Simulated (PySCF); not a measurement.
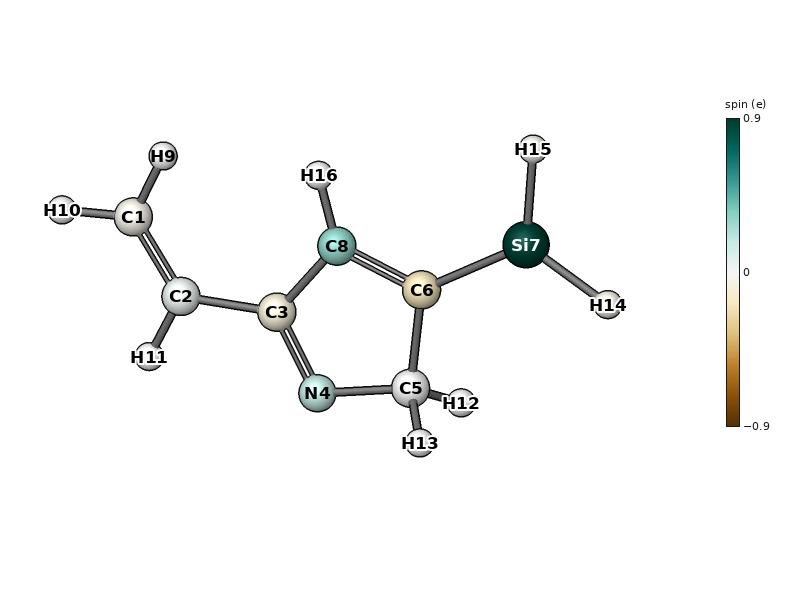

Atoms are coloured by their Mulliken spin populations. State: neutral, doublet. The computed structure is the end point of a GFN2-xTB optimisation. No frequency run is at hand to confirm it as a minimum. Level of theory: UKS B3LYP, pcH-1 on C H N Si, non-relativistic (PySCF 2.14.0).

List the Mulliken spin populations.

```tsv
atom	value (e)
C1	−0.04
C2	0.03
C3	−0.09
N4	0.19
C5	0.00
C6	−0.19
Si7	0.88
C8	0.31
H9	0.00
H10	0.00
H11	0.00
H12	0.01
H13	0.01
H14	−0.04
H15	−0.04
H16	−0.01
```

Mulliken values depend strongly on the basis set. The geometry is semi-empirical. Around Si such bond lengths and angles can be off by a tenth of an ångström or more and by several degrees, and values that hang on the shape move with them.

Run time: the PySCF run behind this (16 atoms in its input) took 1.8 min of wall time on one thread of Arm Neoverse V1, with a peak memory of 0.96 GiB. The host was shared with other jobs, which can slow a run.
